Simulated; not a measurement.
# How the atoms sit in Al₃GaAs₄

Al₃GaAs₄, tetragonal, space group P4̄m2 (No. 115), a = 4.014 Å and c = 11.319 Å. This is the relaxed structure, by PBEsol.

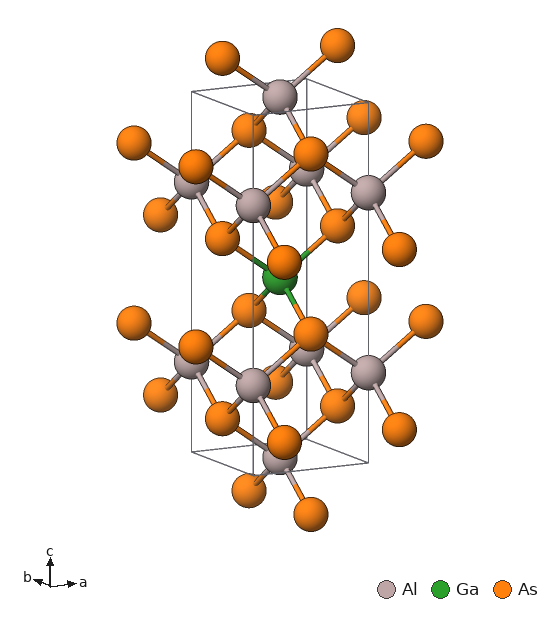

Thin lines mark the conventional cell. Atoms beyond the cell are drawn where they complete the neighbours of those inside.

Each Al has four As neighbours, 2.45–2.46 Å away, at the corners of a regular tetrahedron. Around each Ga lie four As, at the corners of a regular tetrahedron, 2.46 Å away. The AlAs₄ tetrahedra share corners with one another. The GaAs₄ tetrahedra share corners with one another. Taken together, the bonds run through the whole crystal in three dimensions.

The conventional cell holds 1 formula unit in 182.4 Å³, which makes a density of 4.10 g/cm³. This arrangement was built for the calculation; it isn't taken from a measured crystal.

Measured cost: 36 s on 4 threads of Arm Neoverse N1, shared host (cell relaxation, PBEsol, Al3GaAs4, 8 atoms, k-mesh 6×6×2, cutoff 420 eV).
